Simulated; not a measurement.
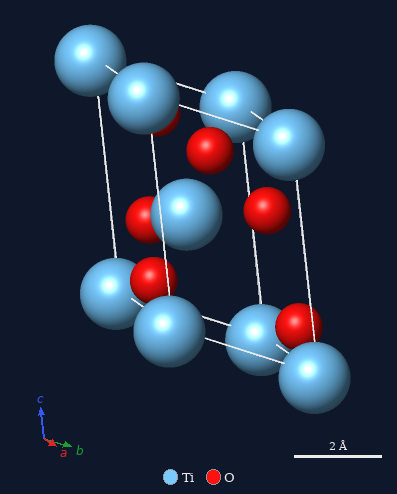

An orthographic spheres-only view of the structure, slightly off an axis. The edges of the cell (the run's own, in a reduced setting) are marked. A few atoms beyond the faces are included.

```yaml
crystal:
  lattice:
    - [-3.75582, -0.00638, -0.02634]
    - [0.00638, 3.80453, -0.01372]
    - [1.84159, -1.88181, -4.72630]
  atoms:
    - { symbol: Ti, position: [0.99559, 0.97231, 0.97794] }
    - { symbol: Ti, position: [0.76647, 0.26694, 0.50098] }
    - { symbol: O, position: [0.82892, 0.82423, 0.63895] }
    - { symbol: O, position: [0.55742, 0.05499, 0.14241] }
    - { symbol: O, position: [0.94437, 0.42285, 0.83534] }
    - { symbol: O, position: [0.19161, 0.19930, 0.37150] }
```

Theory: DFT, PAW plane waves, r2SCAN. Numerical settings: a 500 eV plane-wave basis, k-points about 0.36 Å⁻¹ apart, Gaussian smearing of 0.094 eV, collinear spins. The pressure of the cell is 47 GPa.

Q: How charged are the atoms, by the Bader scheme?

A: Ti +2.34 e; O -1.21 to -1.13 e. The transfer is large, as in an ionic solid.

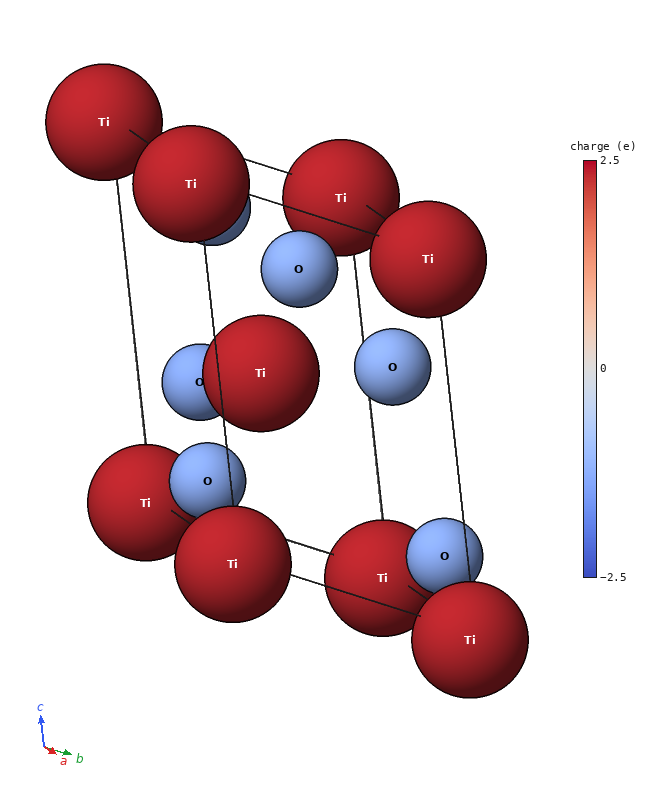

The atoms coloured by those charges.

About the cell: it is a known structure type with the cell strained and the atoms shaken on purpose, and it is unrelaxed. It was run through an electronic-structure code as a DFT input.

At this level of theory the cell isn't at rest (compressed, at 47 GPa and forces up to 14.7 eV/Å), so its distances can differ from those at equilibrium, the more so the softer the solid.

Time and hardware: the run behind this (6 atoms in its input) took 6.5 min (wall time) on one thread (processor not recorded). The program was a development build.
